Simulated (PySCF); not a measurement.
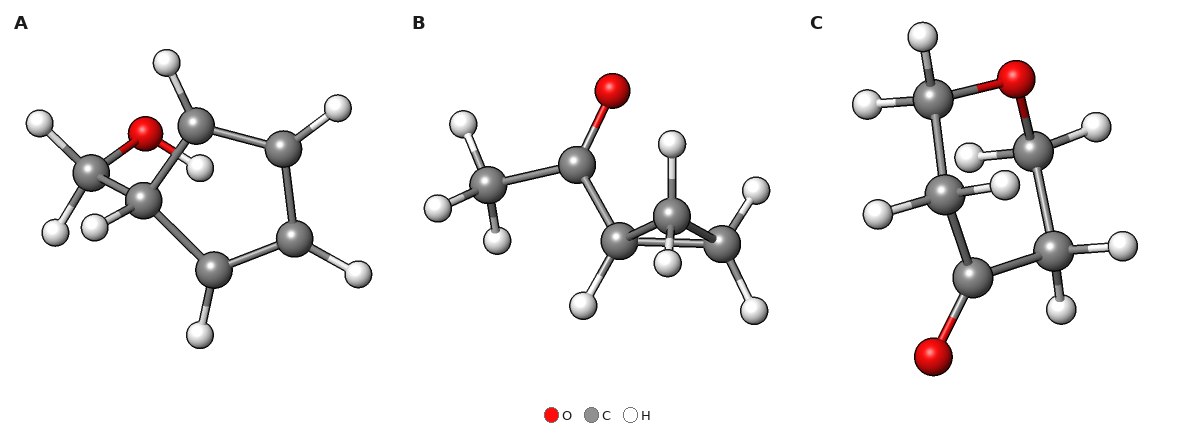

Figure drawn from computed geometries.

Question: Match each picture to its SMILES.
(1) CC(=O)C1CC1
(2) O=C1CCOCC1
(3) OCC1C=CC=C1

Answer: A is (3), B is (1), C is (2).

Cost: 3 timed runs behind this (inputs of 14 to 15 atoms) needed 33 to 40 s of wall time each, on one thread (processor not recorded).
